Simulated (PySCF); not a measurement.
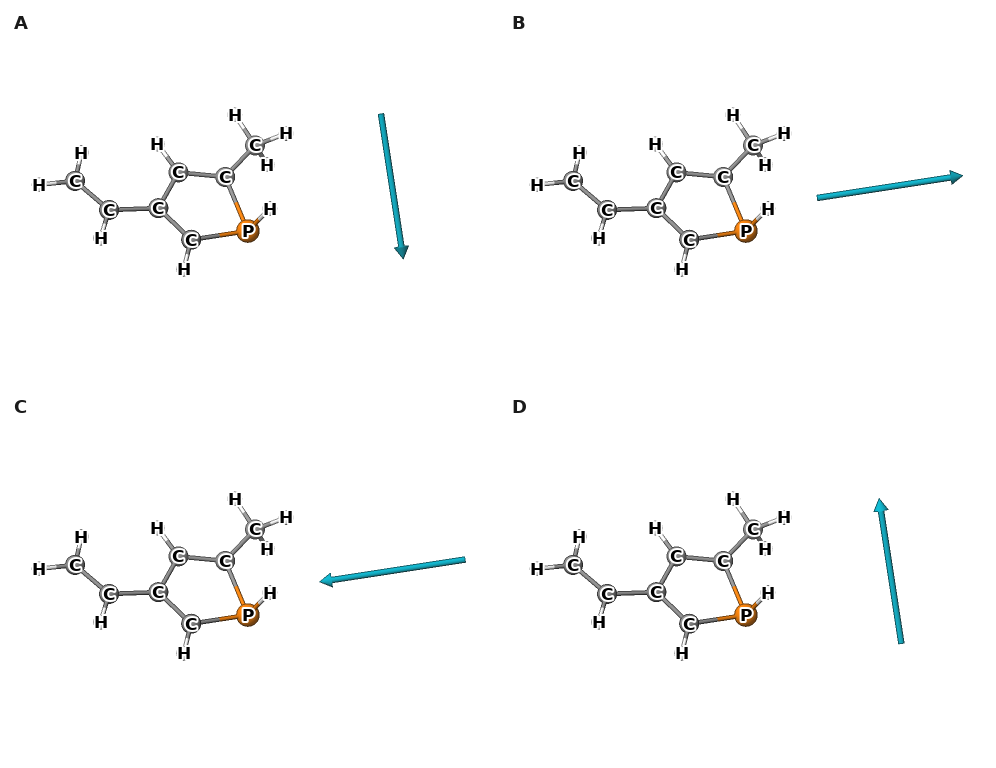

The same molecule four times, each with an arrow. The geometry was computed by an optimisation with GFN2-xTB. No frequency run is at hand to confirm it as a minimum. Properties computed with CAM-B3LYP/def2-SVPD, gas phase (PySCF 2.14.0).

### Which arrow points along the dipole moment, from the negative to the positive end?

D. The dipole moment is 0.85 D.

The geometry is semi-empirical. Around P such bond lengths and angles can be off by a tenth of an ångström or more and by several degrees, and values that hang on the shape move with them.

The TDDFT CAM-B3LYP/def2-SVPD run behind this (17 atoms in its input) took 2.2 min on one thread (processor not recorded).
